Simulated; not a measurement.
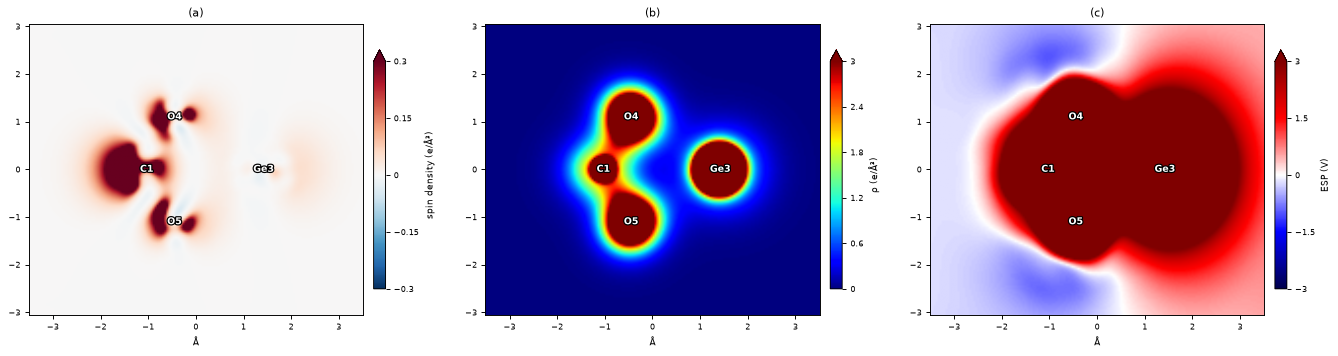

Figure 1: CFGeO₂ (SMILES [F][Ge]1[O][C][O]1) (doublet). (a) spin density; (b) total electron density; (c) molecular electrostatic potential on the plane of atoms C1, O4 and Ge3.

Geometry: PBE0-D3(BJ)/pcseg-1.

The calculation used isolated molecule in a Gaussian basis; Kohn-Sham density functional theory, functional PBE0.

Input file:

```
crystal:
  periodic: [false, false, false]
  atoms:
    - {symbol: C, position_ang: [-0.558100, 0.730259, -2.072081]}
    - {symbol: F, position_ang: [1.687912, -0.138877, -0.070096]}
    - {symbol: Ge, position_ang: [-0.045442, -0.510751, -0.033842]}
    - {symbol: O, position_ang: [-0.255757, -0.472007, -2.182928]}
    - {symbol: O, position_ang: [-0.619453, 1.339646, -0.988593]}
basis:
  gaussian:
    orbitals: def2-TZVPD
magnetization:
  spin_polarized: true
  initial_magnetization: 1
hamiltonian:
  xc: pbe0
output:
  forces: true
  orbitals: {seedname: orbitals}
```

Command:

```sh
dft run input.yaml --threads 1 --pin off --max-ram 2610MiB --events-out events.jsonl --progress --plain --runs-dir runs
```

Describe what can be read from this map.

- The section cuts through C, Ge and O sites.
- C–O (1.24 Å): ρ is about 3.1 e/Å³ halfway.
- Ge–O (2.16 Å): ρ at the midpoint is about 0.45 e/Å³.
- The unpaired spin (1 electron) lies mostly on C1 (about 0.6), Ge3 (about 0.1), O4 (about 0.1) and O5 (about 0.1), in electrons by Hirshfeld's partition.
- Outside the dense part of the molecule the potential is most negative (−1.0 V) near O4 and O5.

Cost: the run behind this (5 atoms in its input) took 20 s (wall time) on one thread of Intel Xeon Platinum 8488C (Sapphire Rapids). The host was shared with other jobs. The program was a development build.
